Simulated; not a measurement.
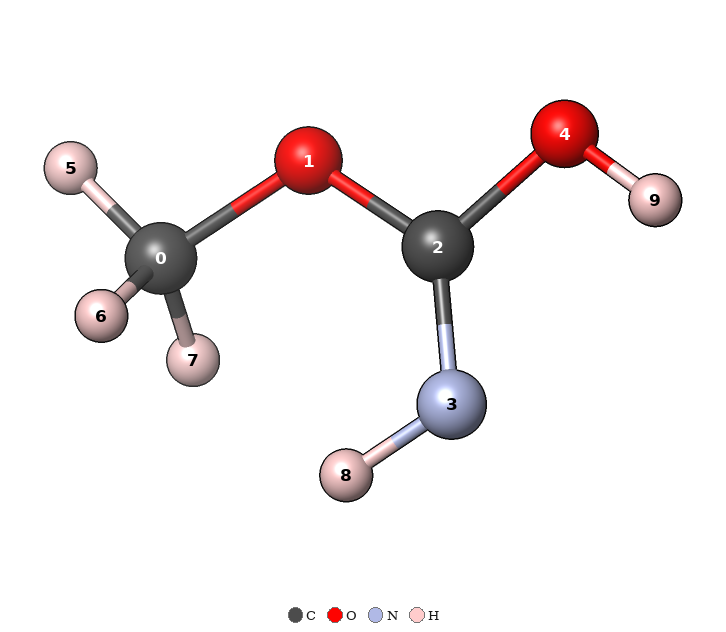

Starting geometry of the run. Atoms are numbered from 0, in the order of the input.

Input:

```yaml
crystal:
  periodic: [false, false, false]
  atoms:
    - {symbol: C, position_ang: [-1.375829, -0.382334, -0.025556]}
    - {symbol: O, position_ang: [-0.439662, 0.484958, -0.629215]}
    - {symbol: C, position_ang: [0.815946, 0.408719, -0.181197]}
    - {symbol: N, position_ang: [1.326964, -0.323843, 0.713045]}
    - {symbol: O, position_ang: [1.547404, 1.292838, -0.862502]}
    - {symbol: H, position_ang: [-2.328555, -0.181668, -0.510464]}
    - {symbol: H, position_ang: [-1.465206, -0.182267, 1.046324]}
    - {symbol: H, position_ang: [-1.102220, -1.429834, -0.183112]}
    - {symbol: H, position_ang: [0.660971, -0.947910, 1.149758]}
    - {symbol: H, position_ang: [2.443189, 1.210242, -0.514181]}
basis:
  gaussian: {orbitals: def2-SVP}
hamiltonian: {xc: {name: PBE}, dispersion: d3bjatm}
md: {timestep: 2 fs, n_steps: 20, ensemble: nvt_nose_hoover, temperature: 500, initial_velocities: maxwell_boltzmann, seed: 24}
```

Command:

```sh
dft run in.yaml --threads 4 --pin off --events-out ev --progress --plain --max-ram 10444MiB
```

Result (its end):

```
mean field -7724.27967288 eV, -283.8620422735 hartree, gradient 2.0e-5 eV, S^2 0.000000; 1 other end points of the search recorded, 0 dependent functions left out
the calculation of the forces begins
reference -7724.27970111 eV, -283.8620433110 hartree; 20, 20 occupied and 75, 75 virtual orbitals, 1064 factors
md step    20: t =    40.00 fs  T =   182.8 K  F+E_penalty+E_count = -7724.44518859 eV  E_kin = 0.189062 eV  conserved = -7724.27423379 eV  (29 SCF iters, 3 dispersion substeps)
Total energy: -7724.44521682 eV, -283.8681259012 hartree
Atom 0 at    -1.441771    -0.358354    -0.069534 Å, force     0.264819    -0.798022     2.026809 eV/Å
Atom 1 at    -0.443607     0.430780    -0.629640 Å, force     0.043725     1.148787    -0.168385 eV/Å
Atom 2 at     0.801456     0.413307    -0.148381 Å, force     1.042987     0.557214    -0.940200 eV/Å
Atom 3 at     1.406772    -0.253686     0.755623 Å, force    -1.155969    -1.599168     0.685053 eV/Å
Atom 4 at     1.553545     1.272670    -0.876255 Å, force    -0.157296     0.286179     0.225798 eV/Å
Atom 5 at    -2.434808     0.082777    -0.212327 Å, force    -0.173691     0.781097     0.273868 eV/Å
Atom 6 at    -1.241102    -0.609697     1.089450 Å, force    -0.461005     0.328749    -2.193256 eV/Å
Atom 7 at    -1.497084    -1.219786    -0.720657 Å, force    -0.025599    -1.491559     0.062095 eV/Å
Atom 8 at     0.770227    -1.038578     1.045352 Å, force     0.583431     0.562196     0.323101 eV/Å
Atom 9 at     2.425504     1.118572    -0.447113 Å, force     0.038598     0.224527    -0.294884 eV/Å
Dipole moment:    -0.389302    -0.268237     0.068286 e Å
```

The calculation finished and met its thresholds.

Timing: the run behind this (10 atoms in its input) needed 14 s (wall time) on 4 threads of Arm Neoverse V2. The host was shared with other jobs. The program was a development build.
